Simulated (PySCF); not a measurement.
# CHBF2S: the cost of one run

Programs: PySCF 2.14.0, with density-fitted response routines of our own. Each step states its level of theory. These are calculated values for one molecule in the gas phase, unless marked as measured. Atoms are numbered from 0 throughout.

## 1. The molecule as given

6 atoms, charge 0, multiplicity 1; geometry from: GFN2-xTB. The atoms were then displaced at random by about 0.01 Å, so the start is not that level's minimum.

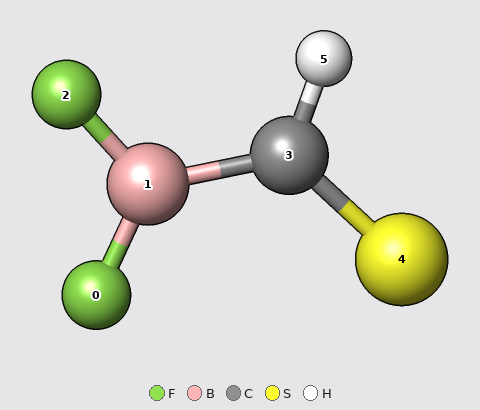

The starting geometry (fluorine green, boron pink, carbon grey, sulfur yellow, hydrogen white), atoms numbered; sticks join atoms by distance.

## 2. Optimising the geometry at PBE0-D3(BJ)/def2-SVP

Job settings and geometry (Å):

```
{"job": {"xc": "PBE0", "basis": "def2-SVP", "d3": "d3bj", "grid": 1, "shake": 0.01, "kind": "geom"}, "charge": 0, "multiplicity": 1}
F      1.265390     1.318790     0.027990
B      0.762970     0.120490     0.100290
F      1.644430    -0.807350     0.351530
C     -0.703170    -0.230660    -0.094340
S     -1.912900     0.841760    -0.414870
H     -1.032560    -1.273050    -0.015250
```

Command:

```sh
$ OMP_NUM_THREADS=1 python probes_run.py task.json out
```

One launch serves the whole session: the jobs run in the order shown.

Q: Estimate the wall time and peak memory of this first job on 1 thread of Arm Neoverse V1, shared host.

About 14 s, with a peak of 0.33 GiB.
